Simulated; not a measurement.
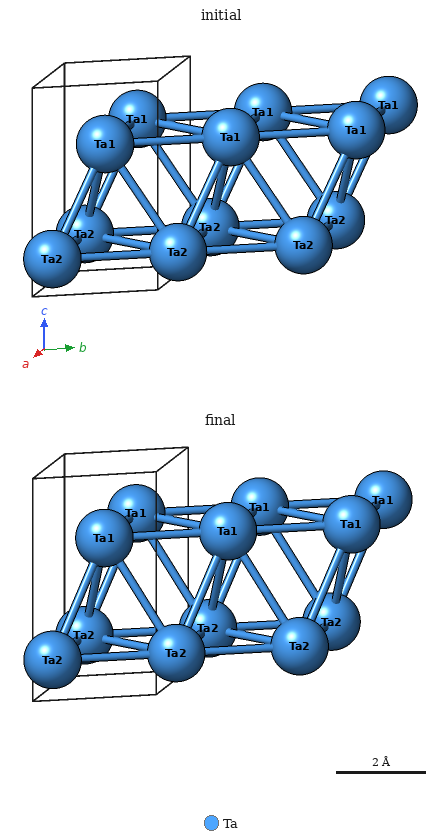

The structure of a crystal of Ta (built on the hcp type) (coarse preliminary run) before (top) and after (bottom) a relaxation, at one scale.

Style: ball-and-stick. Shown: the cell of the calculation, repeated 2 × 3 × 1 with one cell outlined, slightly off an axis.

Theory: DFT PBE, scalar-relativistic, plane waves, PAW. Set-up: plane-wave cutoff 600 eV; k-point mesh 8 × 8 × 4; occupations gaussian; smearing width 0.05 eV; no spin polarisation; cell and atoms relaxed; force threshold 0.03 eV/Å; at most 60 steps.

Describe what moved and what it gained.

No atom moves by more than 0.005 Å relative to the cell. Cell: a = b 2.949 → 2.901 Å (−1.6 %), c 4.816 → 5.140 Å (+6.7 %). Volume +3.3 %. Among the contacts that change: Ta1–Ta2 2.949 → 3.067 Å, Ta1–Ta1 2.949 → 2.901 Å. The space group stays P6_3/mmc (No. 194). After 3 accepted moves (4 points after the start) the energy has fallen by 59.3 meV per atom. All forces vanish by symmetry, so only the cell relaxes. Pressure: 5.72 GPa at the start and 0.00 GPa at the end. The SCF was repeated once at an unchanged geometry on a basis and grid sized afresh for the cell, which shifted the energy by less than 0.05 meV per atom at most.

Timing: the PBE cell relaxation behind this (2 atoms in its input) took 5.2 s (wall time) on 2 threads (processor not recorded). The program was a development build.
